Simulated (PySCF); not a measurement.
## Electronic structure of C3H7NSSi2 in real space

The calculation's input:

```
{"job": {"kind": "uv", "xc": "CAM-B3LYP", "basis": "def2-SVPD", "nstates": 8, "ntriplets": 3}, "charge": 0, "multiplicity": 1}
N      0.413219     1.679612     2.395920
C      0.088189     1.007608     1.520736
C     -0.232197     0.148144     0.458317
Si    -1.933335    -0.670722     0.628125
C      0.191969     0.665768    -0.947488
Si     1.305688    -0.699078    -0.310192
S      3.191654    -0.214257     0.564479
H     -2.016191    -1.660707    -0.448562
H     -2.962799     0.353608     0.457161
H     -2.013554    -1.302324     1.941758
H      0.532764     1.694369    -0.977982
H     -0.523377     0.462631    -1.732592
H      1.249016    -2.056217    -0.793736
H      2.708277     0.591091     1.501911
```

Command:

```sh
OMP_NUM_THREADS=1 python probes_run.py task.json out
```

Geometry: GFN2-xTB.

All numbers below come from CAM-B3LYP/def2-SVPD, SCF density, gas phase (PySCF 2.14.0).

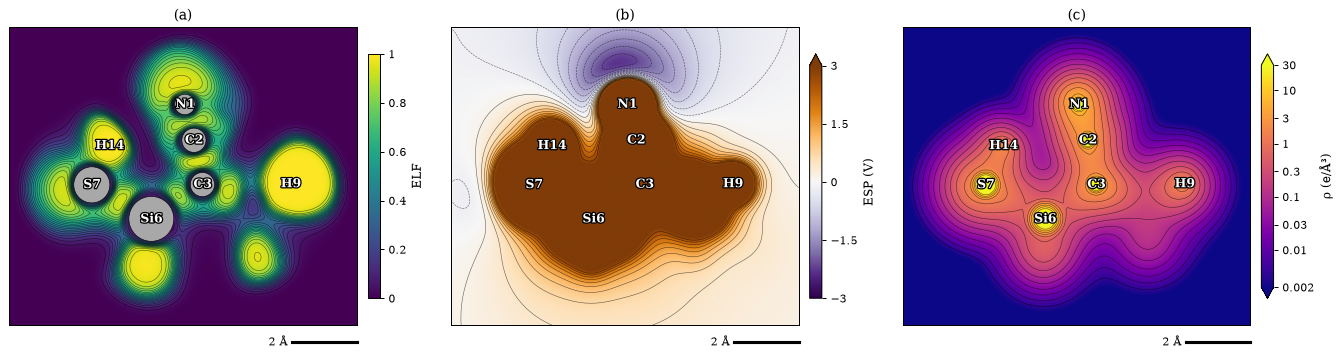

Figure 1. (a) ELF; (b) electrostatic potential; (c) total electron density on the plane of atoms C2, C3 and Si6. Grey discs cover the atomic cores in the ELF map.

Q: Interpret the plot.

A: Atoms in the plane: N, C, Si, S and H. C–N (1.15 Å): ρ at the midpoint is about 3.5 e/Å³; the ELF peaks at about 0.85 between the atoms; a short, multiple covalent bond. C–C (1.40 Å): ρ at the midpoint is about 2 e/Å³; the ELF peaks at about 0.95 between the atoms: localised, covalent bonding. Si–S (2.13 Å): ρ at the midpoint is about 0.84 e/Å³; the ELF peaks at about 0.95 between the atoms; localised, covalent bonding. C–Si (1.92 Å): ρ is about 0.79 e/Å³ halfway; the ELF peaks at about 0.85 between the atoms: a covalent bond. The ELF also peaks beside S7 and N1, away from the bonds: lone-pair regions. In this plane, outside the dense part of the molecule, the potential is most negative (−2.3 V) near N1.

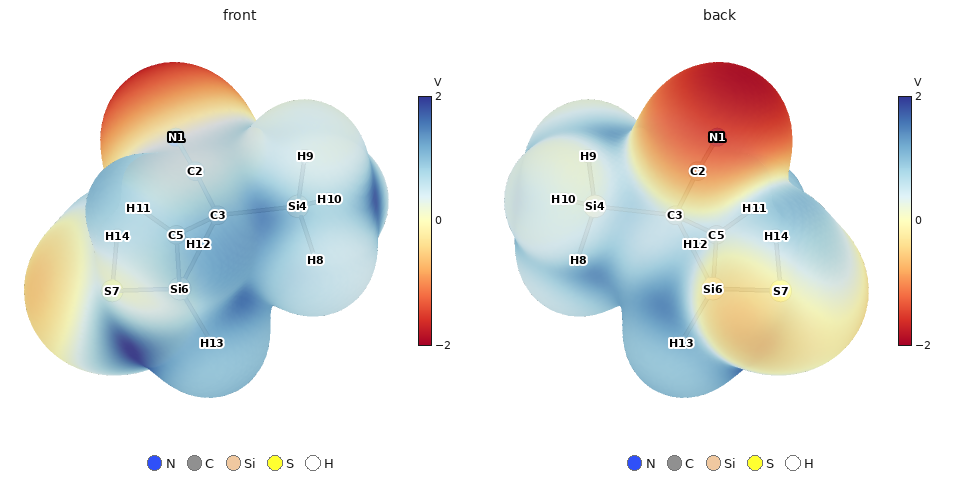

Figure 2. The molecular electrostatic potential painted on the density surface at 0.002 e/bohr³, seen from the front and from behind; the colour scale runs from red (negative) to blue (positive).

Q: Describe the electrostatic potential map.

A: The most negative region (about −1.9 V, or −44 kcal/mol for a unit charge) lies over N1, the most positive (about +1.9 V, or +44 kcal/mol for a unit charge) over Si6. N1 is a likely acceptor of a hydrogen bond.

Run time: the TDDFT CAM-B3LYP/def2-SVPD run behind this (14 atoms in its input) needed 94 s (wall time) on one thread of Arm Neoverse N1, with a peak memory of 0.97 GiB. The host was shared with other jobs, which can slow a run.
